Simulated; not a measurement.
# MoSSe/WS2 (heterobilayer): G0W0 under other settings

A base run on MoSSe/WS2 (heterobilayer), then changed inputs.

Method: G0W0 on LDA, plane waves, PAW; PAW set soft_1.

**1. The structure**

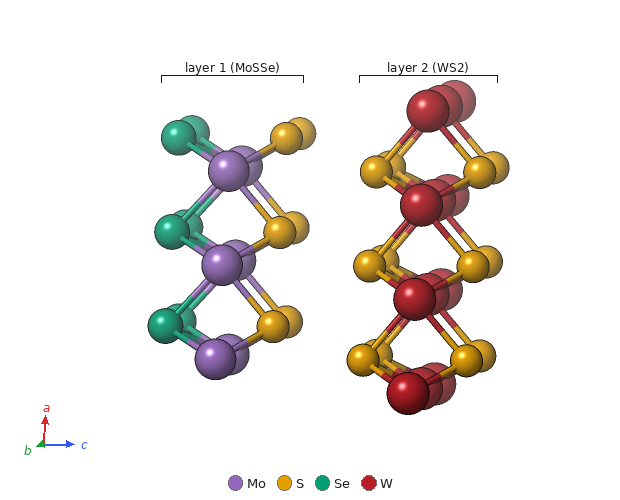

The starting structure, seen from the side, with the c axis across the page (molybdenum purple, sulfur orange, selenium teal, tungsten red). 3×2×1 cells are drawn. Bonds to atoms that aren't drawn are left out. Some periodic images of atoms are drawn too.

The cell holds 6 atoms: 1 Mo, 3 S, 1 Se and 1 W. Cell: a = 3.155 Å, b = 3.155 Å, c = 41.700 Å, α = 90.0°, β = 90.0°, γ = 120.0°. It derives from Mo1S1Se1. Regions: layer 1 (MoSSe), 3 atoms (1 Mo, 1 S and 1 Se); layer 2 (WS2), 3 atoms (1 W and 2 S). Vacuum lies along c.

The structure was relaxed with LDA. The runs that relaxed it are not among those shown. Spin-orbit coupling is left out unless a step names it. The Coulomb interaction is cut off across the vacuum.

**2. The base run: 9×9×1 mesh, 530 empty bands, screening to 75 eV, PAW set soft_1 files**

G0W0 replaces the xc potential by the self-energy, built once from these orbitals. Only a window of levels is corrected, while the sums run over the empty bands that the input names. This step takes PAW set soft_1 files.

File input.yaml:

```yaml
crystal:
  lattice:
    - [3.1550065893, 0.0, 0.0]
    - [-1.5775032947, 2.7323158554, 0.0]
    - [0.0, 0.0, 41.7]
  atoms:
    - { symbol: Mo, position: [0.3333333333, 0.6666666667, 0.4301214285] }
    - { symbol: S, position: [0.6666666667, 0.3333333333, 0.4668163373] }
    - { symbol: Se, position: [0.6666666667, 0.3333333333, 0.3893680195] }
    - { symbol: W, position: [0.0, 0.0, 0.5734614976] }
    - { symbol: S, position: [0.3333333333, 0.6666666667, 0.6106319805] }
    - { symbol: S, position: [0.3333333333, 0.6666666667, 0.5362741724] }
  periodic: [true, true, false]
kpoints:
  mp_grid: { grid: [9, 9, 1] }
hamiltonian:
  xc: lda
  pseudopotentials: { kind: paw, paw: { folder: soft_1 }, xc_functional: pbe }
scf:
  occupations: { method: fixed }
  convergence: { dr2_threshold: 1.0e-10 }
gw:
  n_empty_bands: 530
  ecut_chi: 75.0
  qp_bands: [v2, c2]
  qp_kpoints: band_edges
  screening: { model: contour_deformation }
```

On the command line:

```
$ dft run input.yaml --threads 2 --pin off --max-ram 92160MiB --backend cuda --events-out ev --progress --plain --runs-dir out --devices 1 --max-vram 13GiB
```

Numbers of over 12 decimals in the logs are rounded to 6 here.

What it wrote:

```text
GPUs: using 1 of 1 available (devices: 1).
Engine: dft, x86_64-unknown-linux-gnu
Pseudopotentials: kind: paw
Pseudopotential: Mo, paw, valence charge 14, recommended cutoff 420 eV (normal), soft_1/Mo.paw
Pseudopotential: S, paw, valence charge 6, recommended cutoff 420 eV (normal), soft_1/S.paw
Pseudopotential: Se, paw, valence charge 16, recommended cutoff 420 eV (normal), soft_1/Se.paw
Pseudopotential: W, paw, valence charge 14, recommended cutoff 420 eV (normal), soft_1/W.paw
Functional definition: SPW92
  exchange = slater_x
  correlation = pw_c
device memory: the entry about to start is reckoned to put 3.0 GiB on a device that reports 70.3 GiB free (of which the cap on the GPU budget leaves the run 13.0 GiB)
GPU FFT provider: cuFFT
GPU libraries: cuBLAS 13.8.2, cuFFT 12.4.0, cuSOLVER 12.3.4
Crystal: 6 atoms, lattice volume = 359.474 Å³
Basis set: ecut = 420 eV, 6919 PW (Γ)
Bands: 38, of which v1, the nominal top of the filled ones, is band 31 counted from 1 (30 counted from 0)
Symmetry: 6 space group operations
Space group: P3m1 (ITA 156), of the structure as read, at distance tolerance 7.1e-5 Å
k-points: 12 of 81 (time reversal used)
Non-local potential: Mo, projectors of the file, l = 0: 3, l = 1: 2, l = 2: 2, l = 3: 1
Non-local potential: S, projectors of the file, l = 0: 2, l = 1: 2, l = 2: 1
Non-local potential: Se, projectors of the file, l = 0: 2, l = 1: 2, l = 2: 3, l = 3: 1
Non-local potential: W, projectors of the file, l = 0: 3, l = 1: 2, l = 2: 2, l = 3: 1
PAW form: soft (Blöchl's): semilocal exchange-correlation on the pseudo side does not see the compensation charge
PAW frozen core: Mo, regenerated for the run's functional, and the local potential with it (the file was generated under x = pbe(κ = 0.804, μ = 0.219515), c = pbe(β = 0.066725))
PAW frozen core: S, regenerated for the run's functional, and the local potential with it (the file was generated under x = pbe(κ = 0.804, μ = 0.219515), c = pbe(β = 0.066725))
PAW frozen core: Se, regenerated for the run's functional, and the local potential with it (the file was generated under x = pbe(κ = 0.804, μ = 0.219515), c = pbe(β = 0.066725))
PAW frozen core: W, regenerated for the run's functional, and the local potential with it (the file was generated under x = pbe(κ = 0.804, μ = 0.219515), c = pbe(β = 0.066725))
PAW one-centre angular grid: Mo, 590 points (default); XC on 64 Gauss nodes
PAW one-centre angular grid: S, 110 points (default); XC on 64 Gauss nodes
PAW one-centre angular grid: Se, 590 points (default); XC on 64 Gauss nodes
PAW one-centre angular grid: W, 590 points (default); XC on 64 Gauss nodes
Initial wavefunctions: pseudopotential atomic-orbital guess
GPU buffer pool allocated for 165888 grid points (all kernels)
[...]
k-point 2: bands = [... 27 lower, -7.2958, -7.0093, -6.4790, -6.2098, -3.9100, -3.2519, -3.2480, -2.8950, ... 3 higher]
  k-point 11: bands = [... 27 lower, -8.1276, -7.8546, -5.8766, -5.5952, -4.0174, -3.7532, -3.1435, -2.5396, ... 3 higher]
--- G₀W₀: contour deformation, 7 samples at zero and on the imaginary axis and 2 off it, 81 q-points, 530 empty bands' worth ---
  eigenvalues of the whole cell's RPA ε∞ on this k-mesh (on a slab, of 1 + 4πα/V) = 1.2482, 5.1663, 5.1663; static W/v taken at q = 0 is 0.366223
  band pass: the eigensolver left bands unlocked in 1 slot; of largest residual, k=4: 1 band unlocked, the lowest band 565 (counted from 1), max residual 3.22e-4 eV over all its bands; `*` marks the rows of those k-points, and any row can be off: every row's sums read bands of every k-point
  bands read: the sum over 561 bands ends inside a degenerate multiplet in 1 slot, whose members it reads at an even weight; the widest, k=0: bands 561 to 562 (counted from 1) at 1/2 each
  gw.qp_kpoints: band_edges: 11 of 12 stored k-points solved, in 1 pass; an edge of the gap read off the rows below is read off those points alone
    valence top: of the k-points left out ik 8 came nearest to being solved in a further pass, in band 30 (counted from 1, as in the quasiparticle table): it holds the edge there only if its correction is more favourable than any solved in that band by at least 0.985 eV; those differ by 0.313 eV
    conduction bottom: of the k-points left out ik 8 came nearest to being solved in a further pass, in band 32 (counted from 1, as in the quasiparticle table): it holds the edge there only if its correction is more favourable than any solved in that band by at least 0.600 eV; those differ by 0.203 eV
    ik  band        ε_KS         Σx   Σc(E_QP)       V_xc       Z   E_QP_lin       E_QP  E_QP is
     0    30     -6.1170   -18.3705     1.0606   -17.3979  0.7352    -6.0291    -6.0289  root
     0    31     -5.0729   -19.1775     0.6773   -18.6381  0.7444    -4.9351    -4.9349  root
     0    32     -2.8374   -13.8599    -4.0513   -18.7011  0.7321    -2.0290    -2.0475  root
     0    33     -2.8374   -13.8599    -4.0513   -18.7011  0.7321    -2.0290    -2.0475  root
     1    30     -6.1218   -18.6310     1.1430   -17.5689  0.7355    -6.0410    -6.0409  root
     1    31     -5.3796   -19.1969     0.8459   -18.4734  0.7434    -5.2574    -5.2571  root
     1    32     -3.1882   -13.5502    -3.8920   -18.2326  0.7378    -2.3794    -2.3977  root
     1    33     -3.0326   -13.8164    -4.0598   -18.6637  0.7345    -2.2276    -2.2451  root
[...]
4    30     -6.5221   -18.2545     1.4173   -16.8098  0.7418    -6.5495    -6.5494  root *
     4    31     -6.4646   -18.7545     1.6616   -17.0754  0.7434    -6.4820    -6.4820  root *
     4    32     -3.4991   -16.5575    -4.3978   -21.9193  0.7182    -2.5064    -2.5352  root *
     4    33     -3.2676   -14.7180    -4.5186   -20.0950  0.7182    -2.3836    -2.4091  root *
[...]
11    30     -5.8766   -19.0368     0.4769   -18.8459  0.7340    -5.5917    -5.5905  root
    11    31     -5.5952   -18.9231     0.4686   -18.6179  0.7487    -5.4322    -5.4318  root
    11    32     -4.0174   -16.0638    -3.8343   -20.7874  0.7292    -3.1079    -3.1282  root
    11    33     -3.7532   -15.8112    -3.5627   -20.2031  0.7499    -2.9101    -2.9241  root
[key lines of the parts left out:]
SCF converged after 18 iterations
Free energy (F): -22970.631599 eV
Fermi energy:    -5.072855 eV
```

Run time: 1.8 min. Hardware: 1 × NVIDIA H100 80GB HBM3 (shared by 6 runs) with 2 threads of AMD EPYC 7R13 (Zen 3), shared host; peak memory 2.8 GiB; 2.7 min of CPU time.

Reading the cycles: dr2 is the Hartree energy of the density residual (eV), the measure of convergence; HF is the Harris–Foulkes estimate of the energy, which meets the free energy F at convergence.

This step gave:

- bands summed: 561
- plane waves in the screening matrix: 515
- q-points in the mesh: 81
- G0W0 gap on the mesh: 1.572 eV
- k of the valence top: 0, 0, 0
- k of the conduction bottom: 0.1111, 0.2222, 0
- starting gap on the mesh: 0.9476 eV
- Z at the valence top: 0.7444
- Z at the conduction bottom: 0.7431
- least direct G0W0 gap on the computed points: 2.304 eV

The gap on the mesh goes from 0.95 eV to 1.57 eV, a correction of +0.62 eV. Between the two edge states, bare exchange in place of the xc potential would open the gap by 4.96 eV, and correlation takes back 4.34 eV.

**3. Variant: fewer bands**

input.yaml: that of step 2 with these lines changed.

```diff
@@ -14,3 +14,3 @@
 kpoints:
-  mp_grid: { grid: [9, 9, 1] }
+  mp_grid: { grid: [6, 6, 1] }
 hamiltonian:
@@ -20,6 +20,5 @@
   occupations: { method: fixed }
-  convergence: { dr2_threshold: 1.0e-10 }
 gw:
-  n_empty_bands: 530
-  ecut_chi: 75.0
+  n_empty_bands: 408
+  ecut_chi: 60
   qp_bands: [v2, c2]
```

What it wrote:

```text
GPUs: using 1 of 1 available (devices: 1).
[...]
GPU FFT provider: cuFFT
GPU libraries: cuBLAS 13.8.2, cuFFT 12.4.0, cuSOLVER 12.3.4
Crystal: 6 atoms, lattice volume = 359.474 Å³
Basis set: ecut = 420 eV, 6919 PW (Γ)
Bands: 38, of which v1, the nominal top of the filled ones, is band 31 counted from 1 (30 counted from 0)
[... 1 set-up line left out ...]
[...]
k-points: 7 of 36 (time reversal used)
[...]
GPU buffer pool allocated for 165888 grid points (all kernels)
[...]
SCF iter   1: F=—  HF=-22972.301070 eV  |F-HF|=—  |Δ(HF+E_count)|=         —  Δρ=3.47e-2  dr2=6.01e0  ethr=3.10e-3  ⟨swp⟩=7.3  Hψ=1528  notcnv=0  defer=30
[...]
SCF iter  12: F=-22970.629146 eV  HF=-22970.629146 eV  |F-HF|=1.58e-8  |Δ(HF+E_count)|=   1.95e-7  Δρ=2.94e-6  dr2=5.26e-8  ethr=1.61e-10  ⟨swp⟩=20.6  Hψ=1631  notcnv=0
SCF 1 converged in 12 iterations: F = -22970.629146 eV  dr2 = 5.26e-8
[...]
NSCF: frozen V_eff on 7 k-points
[...]
G₀W₀ screening: q 1/7
[... further progress lines ...]
SCF converged after 12 iterations
Free energy (F): -22970.629146 eV
[...]
Internal energy: -22970.629146 eV  (E = F + TS)
E sigma→0 (E₀):  -22970.629146 eV
Fermi energy:    -5.073788 eV
[...]
--- Band table (eV; the first three rows and the last of 7) ---
  k-point 0: bands = [... 27 lower, -6.9649, -6.9649, -6.1175, -5.0738, -2.8378, -2.8378, -2.6203, -2.6203, ... 3 higher]
  k-point 1: bands = [... 27 lower, -7.0968, -6.8823, -6.2324, -5.7665, -3.6457, -3.2169, -3.0191, -2.8903, ... 3 higher]
  k-point 2: bands = [... 27 lower, -7.1957, -6.9370, -6.7989, -6.7409, -3.7618, -3.5232, -2.9537, -2.9208, ... 3 higher]
  k-point 6: bands = [... 27 lower, -8.1278, -7.8550, -5.8753, -5.5937, -4.0176, -3.7534, -3.1436, -2.5390, ... 3 higher]
[...]
0    30     -6.1175   -18.3647     1.1546   -17.3980  0.7346    -5.9304    -5.9296  root
     0    31     -5.0738   -19.1908     0.8141   -18.6380  0.7443    -4.8135    -4.8125  root
     0    32     -2.8378   -13.8471    -3.9795   -18.7019  0.7322    -1.9381    -1.9625  root
     0    33     -2.8378   -13.8471    -3.9795   -18.7019  0.7322    -1.9381    -1.9625  root
     1    30     -6.2324   -18.8786     1.3505   -17.7191  0.7339    -6.0422    -6.0414  root
     1    31     -5.7665   -19.1580     1.1317   -18.2469  0.7411    -5.5468    -5.5460  root
     1    32     -3.6457   -13.3558    -3.7113   -17.8997  0.7418    -2.7924    -2.8131  root
     1    33     -3.2169   -13.6387    -3.9285   -18.4401  0.7436    -2.3220    -2.3439  root
[...]
6    30     -5.8753   -19.1081     0.6461   -18.8459  0.7338    -5.4938    -5.4915  root
     6    31     -5.5937   -19.0249     0.6645   -18.6176  0.7462    -5.3376    -5.3366  root
     6    32     -4.0176   -15.9898    -3.8212   -20.7873  0.7296    -3.0152    -3.0413  root
     6    33     -3.7534   -15.6938    -3.5898   -20.2029  0.7473    -2.8130    -2.8341  root
```

The job ended after 31 s (1 × NVIDIA H100 80GB HBM3 (shared by 6 runs) with 2 threads; peak memory 1.8 GiB).

Against the base:

```tsv
setting	base	variant
mesh	9×9×1	6×6×1
empty bands	530	408
screening cutoff (eV)	75.0	60
```

```tsv
quantity	variant	base
starting gap on the mesh	0.878	0.948
G0W0 gap on the mesh	1.427	1.572
least direct G0W0 gap on the computed points	2.295	2.304
Z at the valence top	0.744	0.744
Z at the conduction bottom	0.745	0.743
```

**4. Summary of results**

| Quantity | Value |
| --- | --- |
| base | 1.57 eV, 1.8 min |
| fewer bands | 1.43 eV, 31 s |

What this shows: Fewer bands: the gap moves by −0.15 eV and the time by a factor of 0.30; such settings are too crude to quote. The variant differs from the base in mesh, empty bands and screening cutoff together, so the change can't be laid to one of them. All runs here use a coarse mesh and modest cutoffs; they test settings and are not final values. The mesh in the plane is coarse for a sheet; gap and any exciton binding can still move on denser ones. The many-body steps are scalar-relativistic: spin-orbit coupling is not in them.

[Paths, hosts, dates, memory and timing lines, banners, echoed tables and standing remarks are left out of the program output.]

[Logs are printed without paths, hosts, clocks, repeated set-up lines and the standing remarks that a program may print on its own settings, such as how far it seeks lower states.]

[Runs of the session that timed out or met a known fault of the program may be left out.]

[Cells called generated may have been cut or substituted from an entry of the Crystallography Open Database or the Materials Project.]

[Hosts, paths, dates, database ids (printed as entryN), source tags and the programs' standing remarks are cut or masked in the printed files.]
